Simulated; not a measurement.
**Si on Ca(100): change of the work function**

Aim: the work function of Ca(100) at several coverages of Si (top site), and the dipole that each adsorbate carries.

Method: plane-wave DFT, PBEsol, built-in PAW.

### Step 1. The starting structure

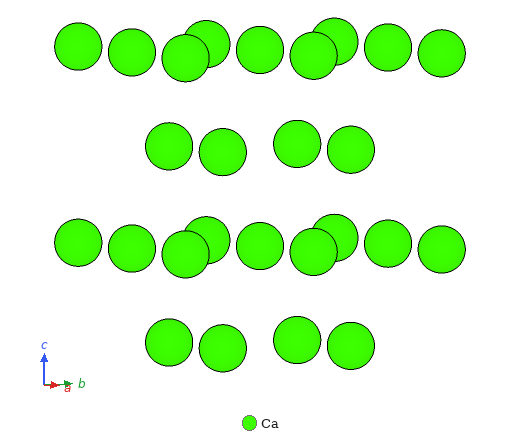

The starting structure, seen from the side, with the c axis up (calcium green). 2×2×1 cells are drawn. Some periodic images of atoms are drawn too.

The cell holds 4 atoms: 4 Ca. Cell: a = 3.946 Å, b = 3.946 Å, c = 26.370 Å, α = 90.0°, β = 90.0°, γ = 90.0°. Vacuum lies along c.

### Step 2. The clean slab

The bare slab comes first, as the zero from which every change is counted. The two lowest layers are held at bulk places and the upper ones relax. The dipole correction removes the false field that a one-sided slab makes across the periodic vacuum, so each face gets a flat vacuum level of its own.

Input file input.yaml:

```yaml
crystal:
  lattice:
    - [3.945655839, 0.0, 0.0]
    - [0.0, 3.945655839, 0.0]
    - [0.0, 0.0, 26.37]
  atoms:
    - { symbol: Ca, position: [0.5, 0.5, 0.3412969283] }
    - { symbol: Ca, position: [0.0, 0.0, 0.4470989761] }
    - { symbol: Ca, position: [0.5, 0.5, 0.5529010239] }
    - { symbol: Ca, position: [0.0, 0.0, 0.6587030717] }
kpoints:
  mp_grid: { grid: [8, 8, 1] }
hamiltonian:
  xc: pbesol
scf:
  occupations: { method: fermi_dirac, width: 0.1 }
  convergence: { dr2_threshold: 1.0e-08 }
efield:
  axis: 3
  dipole_correction: true
  ramp_position: 0.97
  ramp_width: 0.06
relax:
  f_tol: 0.02
  max_steps: 60
  constraints: [{ sites: [0, 1] }]
output:
  write_potential: true
  write_density: true
  volumetric_format: npy
```

Launch:

```console
> dft run input.yaml --threads 4 --pin off --max-ram 12288MiB --backend cpu --events-out ev --progress --plain --runs-dir out
```

Numbers of over 12 decimals in the logs are rounded to 6 here.

The log of the run:

```text
Engine: dft, aarch64-unknown-linux-gnu
Pseudopotentials: kind: paw
Pseudopotential: Ca, paw, valence charge 10, recommended cutoff 420 eV (normal), Ca.paw
Functional definition: PBEsol
  exchange = pbesol_x
  correlation = pbesol_c
Crystal: 4 atoms, lattice volume = 410.533 Å³
Basis set: ecut = 420 eV, 8073 PW (Γ), exchange–correlation on 54×54×360 points (8 copies of the dense FFT grid, shifted against one another)
Bands: 24, of which v1, the nominal top of the filled ones, is band 20 counted from 1 (19 counted from 0)
Symmetry: 8 space group operations
k-points: 15 of 64
Non-local potential: Ca, projectors of the file, l = 0: 3, l = 1: 2, l = 2: 2
PAW form: soft (Blöchl's): semilocal exchange-correlation on the pseudo side does not see the compensation charge
PAW frozen core: Ca, regenerated for the run's functional, and the local potential with it (the file was generated under x = pbe(κ = 0.804, μ = 0.219515), c = pbe(β = 0.066725))
PAW one-centre angular grid: Ca, 110 points (default); XC on 64 Gauss nodes
Initial density: superposition of atomic densities (neutral atoms: chi_scale 0, normalization atom), corrected by the library's trained network
Initial wavefunctions: pseudopotential atomic-orbital guess
Functional: x = pbesol(κ = 0.804, μ = 0.123457), c = pbesol(β = 0.046)
SCF iter   1: F=—  HF=-7174.001132 eV  |F-HF|=—  |Δ(HF+E_count)|=         —  Δρ=2.01e-3  dr2=2.63e-1  ethr=1.77e-3  p=0.000 e·Å  D=9.96e-16 V/Å  ΔV_dip=-0.00 eV  dr2_dipole=5.91e-10  V_vac-E_F(+/−)=2.68/2.68 eV  ⟨swp⟩=12.0  Hψ=4755  notcnv=0
efield: sawtooth ramp at fractional position 0.9700 (set: `efield.ramp_position`, or a place that a band, a saddle search or an elastic batch's reference lends), width 0.0600; the density the first Hamiltonian is built on has a dipole p = 0.000 e·Å; the dipole correction subtracts the counter field D = 9.96e-16 V/Å, which shifts the + side's vacuum level by -0.00 eV against the − side's; the planar-averaged density in the ramp window peaks in size at 1.9e-5 e/Å³
automatic band count: the SCF goes on with 28 bands, as 24 were too few: the levels above may hold too much charge
preconditioner: auto → LDOS  [metal: Δε(μ)=0.021 eV  Ē_g=2.297 eV  σ=0.100 eV  W_gap=0.05  n_scr=42 (ndim 8)  ℏωp=5.2 eV  f_vac=0.496  D(μ)=5.56/eV (n_scr^D=12)  β→1.0]
SCF iter   2: F=—  HF=-7173.986235 eV  |F-HF|=—  |Δ(HF+E_count)|=   1.49e-2  Δρ=8.91e-4  dr2=5.77e-3  ethr=6.56e-4  p=-0.000 e·Å  D=-8.01e-5 V/Å  ΔV_dip=0.00 eV  dr2_dipole=7.42e-7  V_vac-E_F(+/−)=2.84/2.83 eV  ⟨swp⟩=2.6  Hψ=607  notcnv=0
SCF iter   3: F=—  HF=-7173.985958 eV  |F-HF|=—  |Δ(HF+E_count)|=   2.76e-4  Δρ=4.60e-4  dr2=2.57e-3  ethr=1.44e-5  p=0.000 e·Å  D=2.16e-5 V/Å  ΔV_dip=-0.00 eV  dr2_dipole=2.13e-6  V_vac-E_F(+/−)=2.80/2.80 eV  ⟨swp⟩=2.0  Hψ=738  notcnv=0
SCF iter   4: F=—  HF=-7173.985649 eV  |F-HF|=—  |Δ(HF+E_count)|=   3.09e-4  Δρ=1.08e-4  dr2=2.95e-4  ethr=6.41e-6  p=0.000 e·Å  D=2.57e-5 V/Å  ΔV_dip=-0.00 eV  dr2_dipole=5.85e-7  V_vac-E_F(+/−)=2.80/2.80 eV  ⟨swp⟩=2.0  Hψ=498  notcnv=0
SCF iter   5: F=—  HF=-7173.985644 eV  |F-HF|=—  |Δ(HF+E_count)|=   5.02e-6  Δρ=2.64e-5  dr2=2.00e-5  ethr=7.38e-7  p=0.000 e·Å  D=1.97e-5 V/Å  ΔV_dip=-0.00 eV  dr2_dipole=1.62e-8  V_vac-E_F(+/−)=2.80/2.80 eV  ⟨swp⟩=1.3  Hψ=425  notcnv=0
SCF iter   6: F=—  HF=-7173.985671 eV  |F-HF|=—  |Δ(HF+E_count)|=   2.71e-5  Δρ=6.97e-6  dr2=4.32e-7  ethr=4.99e-8  p=0.000 e·Å  D=9.94e-6 V/Å  ΔV_dip=-0.00 eV  dr2_dipole=1.07e-9  V_vac-E_F(+/−)=2.80/2.80 eV  ⟨swp⟩=2.0  Hψ=504  notcnv=0
SCF iter   7: F=—  HF=-7173.985827 eV  |F-HF|=—  |Δ(HF+E_count)|=   1.56e-4  Δρ=2.40e-6  dr2=5.11e-8  ethr=1.08e-9  p=0.000 e·Å  D=2.97e-6 V/Å  ΔV_dip=-0.00 eV  dr2_dipole=5.19e-10  V_vac-E_F(+/−)=2.80/2.80 eV  ⟨swp⟩=2.1  Hψ=633  notcnv=0
SCF iter   8: F=—  HF=-7173.985827 eV  |F-HF|=—  |Δ(HF+E_count)|=   1.20e-9  Δρ=9.37e-7  dr2=1.13e-8  ethr=2.50e-11  p=0.000 e·Å  D=9.96e-7 V/Å  ΔV_dip=-0.00 eV  dr2_dipole=6.14e-11  V_vac-E_F(+/−)=2.80/2.80 eV  ⟨swp⟩=9.0  Hψ=2526  notcnv=0
SCF iter   9: F=-7173.985827 eV  HF=-7173.985827 eV  |F-HF|=5.96e-10  |Δ(HF+E_count)|=  5.47e-10  Δρ=2.30e-7  dr2=1.13e-9  ethr=2.50e-11  p=0.000 e·Å  D=4.68e-7 V/Å  ΔV_dip=-0.00 eV  dr2_dipole=1.96e-11  V_vac-E_F(+/−)=2.80/2.80 eV  ⟨swp⟩=7.7  Hψ=2104  notcnv=0
SCF 1 converged in 9 iterations: F = -7173.985827 eV  dr2 = 1.13e-9
  greatest PAW one-centre occupation: 0.996 electrons in one spin orbital (limit 2), on the Ca atom at site 0 (counted from 0), in its partial waves of l = 0
relax step   1: F+E_penalty+E_count = -7173.98582737 eV  Δ(F+E_penalty+E_count) = +0.000e0 eV  max|allowed force component| = 1.955e-1 eV/Å  Δτ_max = 0.0000 Å  (9 SCF iters, accepted)
Bands: 28, of which v1, the nominal top of the filled ones, is band 20 counted from 1 (19 counted from 0)
Initial density: handed on by an earlier stage of this run
Initial wavefunctions: those handed on with the density
iter 1 solved again at ethr=3.33e-4 eV; its pass at ethr=3.10e-3 eV (dr2=1.33e-1 eV) is discarded
SCF iter   1: F=—  HF=-7174.014107 eV  |F-HF|=—  |Δ(HF+E_count)|=         —  Δρ=1.62e-3  dr2=1.39e-1  ethr=3.33e-4  p=0.000 e·Å  D=4.68e-7 V/Å  ΔV_dip=-0.00 eV  dr2_dipole=6.76e-3  V_vac-E_F(+/−)=2.82/2.82 eV  ⟨swp⟩=1.1  Hψ=2046  notcnv=0
efield: sawtooth ramp at fractional position 0.9700 (set: `efield.ramp_position`, or a place that a band, a saddle search or an elastic batch's reference lends), width 0.0600; the density the first Hamiltonian is built on has a dipole p = 0.000 e·Å; the dipole correction subtracts the counter field D = 4.68e-7 V/Å, which shifts the + side's vacuum level by -0.00 eV against the − side's; the planar-averaged density in the ramp window peaks in size at 4.5e-7 e/Å³
preconditioner: auto → LDOS  [metal: Δε(μ)=0.040 eV  Ē_g=2.324 eV  σ=0.100 eV  W_gap=0.10  n_scr=42 (ndim 8)  ℏωp=5.2 eV  f_vac=0.504  D(μ)=5.08/eV (n_scr^D=12)  β→1.0]
SCF iter   2: F=—  HF=-7174.007601 eV  |F-HF|=—  |Δ(HF+E_count)|=   6.51e-3  Δρ=6.80e-4  dr2=1.20e-2  ethr=3.33e-4  p=0.012 e·Å  D=5.48e-3 V/Å  ΔV_dip=-0.14 eV  dr2_dipole=2.00e-3  V_vac-E_F(+/−)=2.66/2.80 eV  ⟨swp⟩=1.9  Hψ=480  notcnv=0
SCF iter   3: F=—  HF=-7174.006329 eV  |F-HF|=—  |Δ(HF+E_count)|=   1.27e-3  Δρ=3.05e-4  dr2=1.16e-3  ethr=3.01e-5  p=0.005 e·Å  D=2.02e-3 V/Å  ΔV_dip=-0.05 eV  dr2_dipole=6.89e-6  V_vac-E_F(+/−)=2.75/2.81 eV  ⟨swp⟩=2.0  Hψ=586  notcnv=0
[...]
SCF iter   4: F=—  HF=-7174.016328 eV  |F-HF|=—  |Δ(HF+E_count)|=   1.30e-4  Δρ=1.45e-4  dr2=1.88e-4  ethr=2.41e-6  p=0.005 e·Å  D=2.41e-3 V/Å  ΔV_dip=-0.06 eV  dr2_dipole=7.46e-7  V_vac-E_F(+/−)=2.75/2.82 eV  ⟨swp⟩=2.0  Hψ=617  notcnv=0
SCF iter   5: F=—  HF=-7174.016305 eV  |F-HF|=—  |Δ(HF+E_count)|=   2.31e-5  Δρ=3.34e-5  dr2=1.97e-5  ethr=2.72e-7  p=0.004 e·Å  D=1.69e-3 V/Å  ΔV_dip=-0.04 eV  dr2_dipole=2.26e-6  V_vac-E_F(+/−)=2.77/2.82 eV  ⟨swp⟩=2.0  Hψ=650  notcnv=0
SCF iter   6: F=—  HF=-7174.016319 eV  |F-HF|=—  |Δ(HF+E_count)|=   1.44e-5  Δρ=1.47e-5  dr2=1.03e-6  ethr=2.85e-8  p=0.003 e·Å  D=1.49e-3 V/Å  ΔV_dip=-0.04 eV  dr2_dipole=2.52e-9  V_vac-E_F(+/−)=2.78/2.82 eV  ⟨swp⟩=2.0  Hψ=760  notcnv=0
SCF iter   7: F=—  HF=-7174.016472 eV  |F-HF|=—  |Δ(HF+E_count)|=   1.53e-4  Δρ=2.23e-6  dr2=3.94e-8  ethr=1.49e-9  p=0.003 e·Å  D=1.45e-3 V/Å  ΔV_dip=-0.04 eV  dr2_dipole=2.42e-9  V_vac-E_F(+/−)=2.78/2.82 eV  ⟨swp⟩=2.0  Hψ=754  notcnv=0
SCF iter   8: F=—  HF=-7174.016472 eV  |F-HF|=—  |Δ(HF+E_count)|=   5.24e-8  Δρ=1.39e-6  dr2=1.42e-8  ethr=1.45e-11  p=0.003 e·Å  D=1.45e-3 V/Å  ΔV_dip=-0.04 eV  dr2_dipole=1.24e-9  V_vac-E_F(+/−)=2.78/2.82 eV  ⟨swp⟩=9.3  Hψ=2568  notcnv=0
SCF iter   9: F=-7174.016472 eV  HF=-7174.016472 eV  |F-HF|=3.94e-10  |Δ(HF+E_count)|=  6.00e-11  Δρ=1.70e-7  dr2=6.79e-10  ethr=1.45e-11  p=0.003 e·Å  D=1.45e-3 V/Å  ΔV_dip=-0.04 eV  dr2_dipole=2.48e-10  V_vac-E_F(+/−)=2.78/2.82 eV  ⟨swp⟩=8.2  Hψ=2303  notcnv=0
SCF 3 converged in 9 iterations: F = -7174.016472 eV  dr2 = 6.79e-10
relax step   3: F+E_penalty+E_count = -7174.01647225 eV  Δ(F+E_penalty+E_count) = -1.006e-2 eV  max|allowed force component| = 3.607e-2 eV/Å  Δτ_max = 0.1916 Å  (9 SCF iters, accepted)
SCF iter   1: F=—  HF=-7174.017483 eV  |F-HF|=—  |Δ(HF+E_count)|=         —  Δρ=5.31e-4  dr2=3.72e-2  ethr=2.25e-4  p=0.003 e·Å  D=1.45e-3 V/Å  ΔV_dip=-0.04 eV  dr2_dipole=1.28e-2  V_vac-E_F(+/−)=2.78/2.82 eV  ⟨swp⟩=3.9  Hψ=1015  notcnv=0
efield: sawtooth ramp at fractional position 0.9700 (set: `efield.ramp_position`, or a place that a band, a saddle search or an elastic batch's reference lends), width 0.0600; the density the first Hamiltonian is built on has a dipole p = 0.003 e·Å; the dipole correction subtracts the counter field D = 1.45e-3 V/Å, which shifts the + side's vacuum level by -0.04 eV against the − side's; the planar-averaged density in the ramp window peaks in size at 3.7e-7 e/Å³
preconditioner: auto → LDOS  [metal: Δε(μ)=0.057 eV  Ē_g=2.345 eV  σ=0.100 eV  W_gap=0.14  n_scr=42 (ndim 8)  ℏωp=5.2 eV  f_vac=0.512  D(μ)=4.99/eV (n_scr^D=12)  β→1.0]
SCF iter   2: F=—  HF=-7174.016739 eV  |F-HF|=—  |Δ(HF+E_count)|=   7.43e-4  Δρ=2.28e-4  dr2=5.45e-3  ethr=9.29e-5  p=0.004 e·Å  D=1.97e-3 V/Å  ΔV_dip=-0.05 eV  dr2_dipole=2.16e-3  V_vac-E_F(+/−)=2.77/2.82 eV  ⟨swp⟩=1.1  Hψ=541  notcnv=0
SCF iter   3: F=—  HF=-7174.016591 eV  |F-HF|=—  |Δ(HF+E_count)|=   1.48e-4  Δρ=9.87e-5  dr2=2.99e-4  ethr=1.36e-5  p=0.004 e·Å  D=1.62e-3 V/Å  ΔV_dip=-0.04 eV  dr2_dipole=5.72e-5  V_vac-E_F(+/−)=2.78/2.82 eV  ⟨swp⟩=1.0  Hψ=420  notcnv=0
SCF iter   4: F=—  HF=-7174.016592 eV  |F-HF|=—  |Δ(HF+E_count)|=   1.11e-6  Δρ=8.80e-5  dr2=4.29e-5  ethr=7.47e-7  p=0.003 e·Å  D=1.42e-3 V/Å  ΔV_dip=-0.04 eV  dr2_dipole=2.40e-9  V_vac-E_F(+/−)=2.78/2.82 eV  ⟨swp⟩=2.0  Hψ=494  notcnv=0
SCF iter   5: F=—  HF=-7174.016588 eV  |F-HF|=—  |Δ(HF+E_count)|=   4.90e-6  Δρ=1.17e-5  dr2=9.21e-6  ethr=1.07e-7  p=0.003 e·Å  D=1.37e-3 V/Å  ΔV_dip=-0.04 eV  dr2_dipole=3.02e-6  V_vac-E_F(+/−)=2.78/2.82 eV  ⟨swp⟩=2.0  Hψ=546  notcnv=0
SCF iter   6: F=—  HF=-7174.016745 eV  |F-HF|=—  |Δ(HF+E_count)|=   1.57e-4  Δρ=5.02e-6  dr2=8.06e-7  ethr=2.30e-8  p=0.003 e·Å  D=1.35e-3 V/Å  ΔV_dip=-0.04 eV  dr2_dipole=1.46e-7  V_vac-E_F(+/−)=2.78/2.82 eV  ⟨swp⟩=1.0  Hψ=420  notcnv=0
SCF iter   7: F=—  HF=-7174.016745 eV  |F-HF|=—  |Δ(HF+E_count)|=   2.20e-8  Δρ=1.47e-6  dr2=1.22e-7  ethr=2.02e-9  p=0.003 e·Å  D=1.35e-3 V/Å  ΔV_dip=-0.04 eV  dr2_dipole=4.34e-8  V_vac-E_F(+/−)=2.78/2.82 eV  ⟨swp⟩=2.1  Hψ=522  notcnv=0
SCF iter   8: F=-7174.016745 eV  HF=-7174.016745 eV  |F-HF|=6.59e-10  |Δ(HF+E_count)|=   2.44e-9  Δρ=3.51e-7  dr2=1.80e-9  ethr=2.50e-11  p=0.003 e·Å  D=1.34e-3 V/Å  ΔV_dip=-0.04 eV  dr2_dipole=3.36e-10  V_vac-E_F(+/−)=2.78/2.82 eV  ⟨swp⟩=7.9  Hψ=2617  notcnv=0
SCF 4 converged in 8 iterations: F = -7174.016745 eV  dr2 = 1.80e-9
relax step   4: F+E_penalty+E_count = -7174.01674474 eV  Δ(F+E_penalty+E_count) = -2.725e-4 eV  max|allowed force component| = 1.857e-2 eV/Å  Δτ_max = 0.0385 Å  (8 SCF iters, accepted)
NSCF: frozen V_eff on 15 k-points
the band table was solved once a step of the walk had ended and its energy, with any forces and stress, was formed, with the checks that follow a solve (2225 applications of the Hamiltonian). They found nothing against the state; the energy, forces and stress were not computed again (output.eigenvalues in the input reference)
WARN: The output density's exchange-correlation potential varies sharply where the density is thin. Do not read a vacuum level from v_tot or v_xc, or from such a field of the output density. On a cell that repeats whose density bears no net charge and no dipole along the vacuum's axis use v_es (v_loc + v_h of the components); under efield.dipole_correction with no amplitude use v_es + v_field, which holds any externa [...]
SCF converged after 8 iterations
Free energy (F): -7174.016745 eV
Harris-Foulkes:  -7174.016745 eV  (|F-HF|=6.59e-10)
Internal energy: -7173.851898 eV  (E = F + TS)
E sigma→0 (E₀):  -7173.934322 eV
Entropy (-TS):   -0.164846 eV (-41.212 meV/atom)
Fermi energy:    0.464931 eV
Dipole field:    D = 0.001328 V/Å  (p = 0.003012 e·Å, saw-weighted, corrected)
Work function:   Φ+ = 2.7836 eV   Φ− = 2.8186 eV
Levels:          The Fermi level and band energies are counted from a zero that moves with the ramp; work functions are not
--- Per-component energies (eV) ---
  E_band       = -884.085964
  E_kinetic    = 1098.911454
  E_local      = -18371.019444  (includes V_loc(G=0)·N_el)
  E_nonlocal   = 258.728218
  E_hartree    = 8529.415098
  E_xc         = -535.212046
  E_vxc        = -670.432224  (∫ρ·V_xc dr)
  E_paw        = -3346.752402  (= ΣΔE_a)
  E_vpaw       = -259.111601  (= ΣTr[D̂ρ^β])
  E_aug_tail   = -0.000023  (compensation charges beyond the density's cutoff)
  E_efield     = 0.000002  (sawtooth field / dipole correction)
  E_vefield    = 0.007243  (∫n·V_field dr)
  E_ewald      = 5191.602067
  E_core_change = 0.475177  (= ΣΔE_core)
  E_smearing   = -0.164846  (= −TS)
  E_closure    = -0.000000  (closes the sum)
  Σ components = -7174.016745   (vs F -7174.016745, Δ=0.00e0)
--- Forces (eV/Å), atoms counted from 1 ---
  atom   1  Ca    -0.00000000     0.00000000     0.19989358
  atom   2  Ca    -0.00000000     0.00000000    -0.21195712
  atom   3  Ca     0.00000000     0.00000000     0.01856660
  atom   4  Ca     0.00000000     0.00000000    -0.00650564
  max |Σ_I F_I| component: 2.57e-6 eV/Å
--- Band table (eV; the first three rows and the last of 15) ---
  k-point 0: bands = [... 16 lower, -3.3636, -2.6742, -1.6334, -0.5186, 0.9257, 1.0024, 1.0352, 1.2762, ... 4 higher]
  k-point 1: bands = [... 16 lower, -3.1918, -2.5104, -1.4785, -0.3777, 0.9719, 0.9954, 1.1231, 1.2590, ... 4 higher]
  k-point 2: bands = [... 16 lower, -2.6940, -2.0410, -1.0447, 0.0101, 0.7089, 1.0435, 1.1381, 1.3551, ... 4 higher]
  k-point 14: bands = [... 16 lower, 0.1232, 0.1273, 0.5351, 0.5464, 0.9735, 0.9735, 1.0239, 1.0239, ... 4 higher]
--- Relaxed structure (4 steps of the walk, 4 accepted, 0 SCFs on fresh bases) ---
  F+E_penalty+E_count = -7174.01674474 eV   max|allowed force component| = 1.857e-2 eV/Å
  atoms:
    - { symbol: Ca, position: [0.5, 0.5, 0.3412969283] }
    - { symbol: Ca, position: [0.0, 0.0, 0.447099] }
    - { symbol: Ca, position: [0.5, 0.5, 0.546470] }
    - { symbol: Ca, position: [0, 0.0, 0.644456] }
```

Run time: 18 s. Hardware: 4 threads of Arm Neoverse V1, shared host; peak memory 0.7 GiB.

Step by step:

```
step  energy less that of the first step (eV)  largest force component (eV/Å)
   1                                   0.0000                          0.1955
   2                                  -0.0206                          0.1203
   3                                  -0.0306                          0.0361
   4                                  -0.0309                          0.0186
```

The run keeps the 8 symmetry operations that it works with, so distortions that break them were not tested.

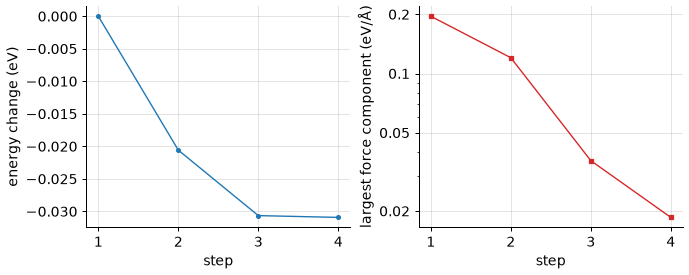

Energy and largest force along the relaxation.

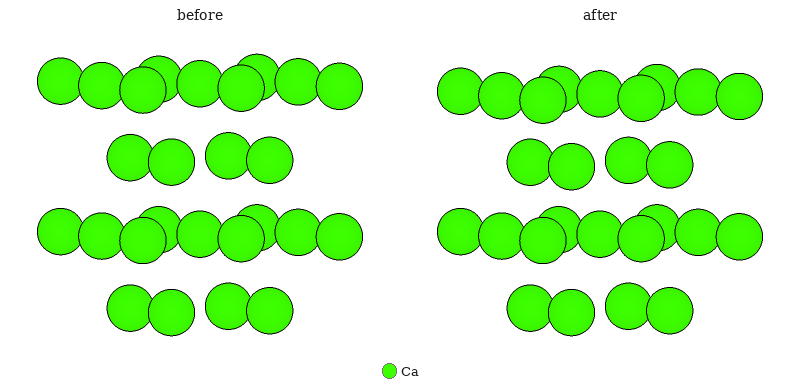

Before and after, at one scale.

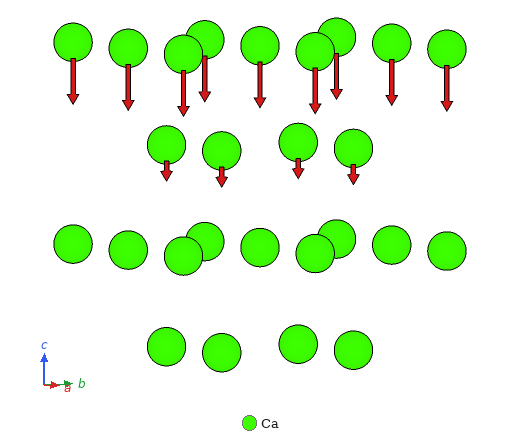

Displacements in the relaxation, exaggerated; the longest in the cell stands for 0.38 Å. 2×2×1 cells are drawn. Some periodic images of atoms are drawn too.

The atoms that moved most (Å):

```
atom     dx     dy      dz  length
 Ca4  0.000  0.000  -0.376   0.376
 Ca3  0.000  0.000  -0.170   0.170
```

This step gave:

```
energy at zero smearing        : -7173.9343 eV
work function, upper face      : 2.784 eV
work function, lower face      : 2.819 eV
dipole along the normal        : 0.003012 e·Å
step between the vacuum levels : -0.03501 eV
```

Running mean over 2.79 Å of the planar mean; the ramp of the sawtooth is left out. Table of electron's electrostatic potential energy less the Fermi level by z:

```
z (Å)  electron's electrostatic potential energy less the Fermi level (eV)
    4                                                                 2.81
    6                                                                 2.58
    8                                                                -1.81
   10                                                                -2.83
   12                                                                -2.81
   14                                                                -2.88
   16                                                                -3.44
   18                                                                -1.77
   20                                                                 2.55
   22                                                                 2.78
```

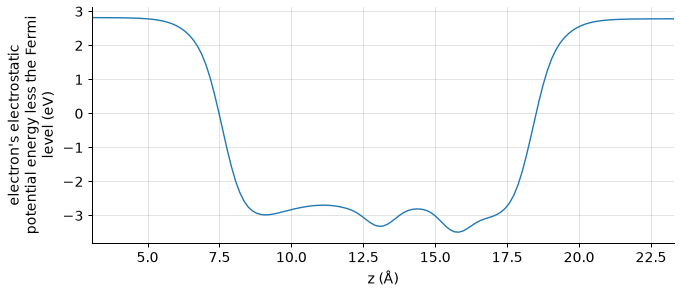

Electron's electrostatic potential energy less the Fermi level against z.

The relaxation took 4 steps and lowered the energy by 0.031 eV; the largest force on the free atoms ends at 0.019 eV/Å.

The work function of the upper face is 2.78 eV.

(Part 1 of 6 ends here.)

[Logs are printed without paths, hosts, clocks, repeated set-up lines and the standing remarks that a program may print on its own settings, such as how far it seeks lower states.]

[Hosts, paths, dates, database ids (printed as entryN), source tags and the programs' standing remarks are cut or masked in the printed files.]

[Maps of the electrostatic potential energy from the program leave out the sawtooth potential of an applied field or a dipole correction, so their vacuum need not be flat; planar profiles and work functions include it.]
